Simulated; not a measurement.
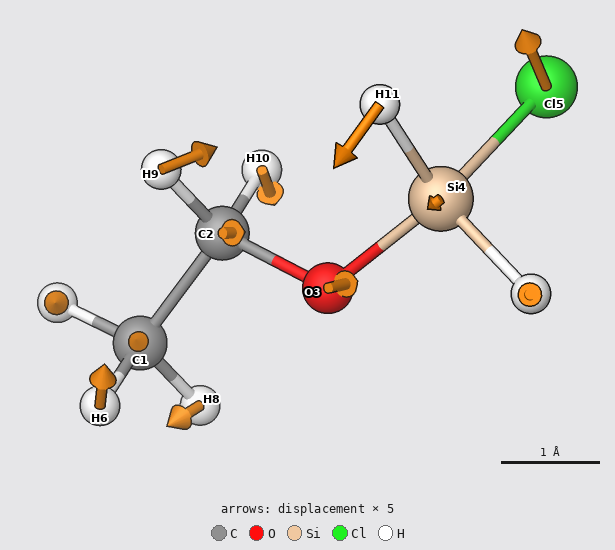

This is a relaxation of C2H7ClOSi. The starting structure is drawn; orange arrows show the displacements, 5 times their true length. The two geometries are superimposed by the best rigid fit.

Style: ball-and-stick. Shown from a free direction.

The start comes from PBE-D4/def2-SVP.

The calculation used an electronic-structure code, RKS PBE0-D4/def2-TZVP. (force threshold 0.005 eV/Å; at most 150 steps)

Describe the change and its energy.

The Cl atom moves most after the best rigid fit: 0.20 Å. Largest moves by element: Cl 0.20 Å, H 0.16 Å, O 0.12 Å, C 0.08 Å, Si 0.04 Å. Some distances before and after: O–Si 1.665 → 1.625 Å, Cl–Si 2.087 → 2.058 Å, H–Si 1.502 → 1.483 Å, C–H 1.114 → 1.096 Å. The energy falls by 0.070 eV in 13 accepted moves (15 points after the start). The largest force component goes from 0.83 to 0.0043 eV/Å. The line search rejected the trial steps at points 12, 14 of the run, counted from 0.

The PBE0-D4/def2-TZVP relaxation behind this (12 atoms in its input) took 99 s (wall time) on 4 threads of Arm Neoverse N1. Command: `dft run in.yaml --threads 4 --pin off --events-out ev --progress --plain --max-ram 10444MiB`. The host was shared with other jobs. The program was a development build.
